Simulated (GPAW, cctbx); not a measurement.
# What bonds do to a routine refinement of RbMgF₃

RbMgF₃ in the cubic space group Pm3̄m, with a = 4.107 Å. X-ray intensities were simulated from a density by PBE in GPAW (a 550 eV cutoff and 5 × 5 × 5 k-points), with known thermal motion and noise (60,000 counts for the strongest reflection, and 1.5 % on top), and then refined in cctbx with spherical atoms, as is usual. The goodness of fit tells how far the misfit exceeds the noise, for three ranges of the data; d is the spacing of the reflecting planes.

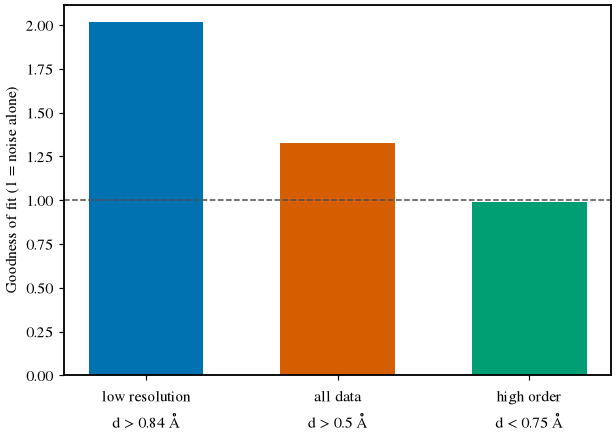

With the low-resolution data alone the goodness of fit is 2.0, with the high-order data 1.0. Electrons moved by bonding scatter mostly to low angles, and spherical atoms can't follow them there. In all three fits the displacement parameters stay within 5 % or three standard uncertainties of the true ones.

```
          data  unique reflections  goodness of fit  R1 (%)
low resolution                  23             2.02    0.45
      all data                  86             1.33    0.35
    high order                  54             0.99    0.24
```

The run says nothing on whether this crystal structure is the stable one.

Measured cost of the runs behind these results (RbMgF3), on shared hosts:

| program | run | level | atoms | k-mesh | cutoff | hardware | runs | wall time |
| --- | --- | --- | --- | --- | --- | --- | --- | --- |
| GPAW | SCF and density | PBE | 5 | 5×5×5 | 550 eV | 4 MPI ranks of Arm Neoverse V2 | 1 | 5.9 s |
| cctbx | simulated reflections | – | – | – | – | 1 thread of Arm Neoverse V2 | 1 | 0.23 s |
| cctbx | refinement | – | – | – | – | 1 thread of Arm Neoverse V2 | 3 | 0.33 to 0.36 s each |

Each time is that of one step. Some steps read the files of earlier runs, which need not all be listed here.
